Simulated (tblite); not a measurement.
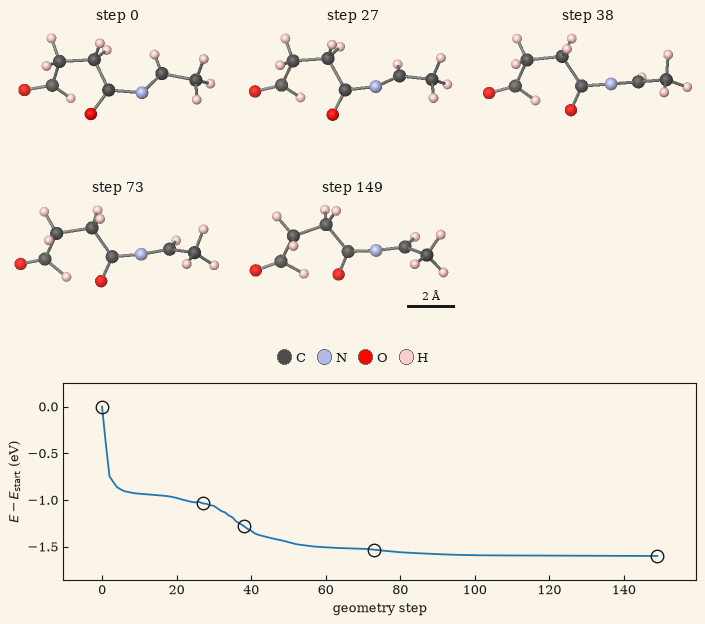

Frames of a relaxation of C₆H₉NO₂ (charge +1, multiplicity 2), marked on the history of the run. The picture is a ball-and-stick view, seen at a tilt.

These are results of GFN2-xTB geometry optimisation, gas phase (tblite), not measurements. 

Question: What happens along the run?

Answer: The energy falls by 1.599 eV in 149 geometry steps. An O atom moves most after the best rigid fit: 1.95 Å. Largest moves by element: O 1.95 Å, H 1.31 Å, C 1.11 Å, N 0.91 Å. Near-neighbour distances that change, for instance: H–O 2.566 → 1.483 Å, C–N 1.439 → 1.299 Å, C–H 1.096 → 1.200 Å, C–O 1.234 → 1.172 Å. Among the angles between lasting bonds that change: C–N–C 123.5° → 151.6°, C–C–H 122.4° → 104.7°, C–C–O 117.7° → 133.7°. Groups turn about C–N by about 85°, C–C by about 45°, C–C by about 30°. The run took 1.6 s on 1 thread of Arm Neoverse N1 (shared host). From step 0 to 27: an H atom moves most (0.67 Å), energy −1.036 eV. From step 27 to 38: O and H atoms move most (0.77 Å), energy −0.241 eV. From step 38 to 73: an H atom moves most (0.52 Å), energy −0.255 eV. From step 73 to 149: an H atom moves most (0.55 Å), energy −0.067 eV.
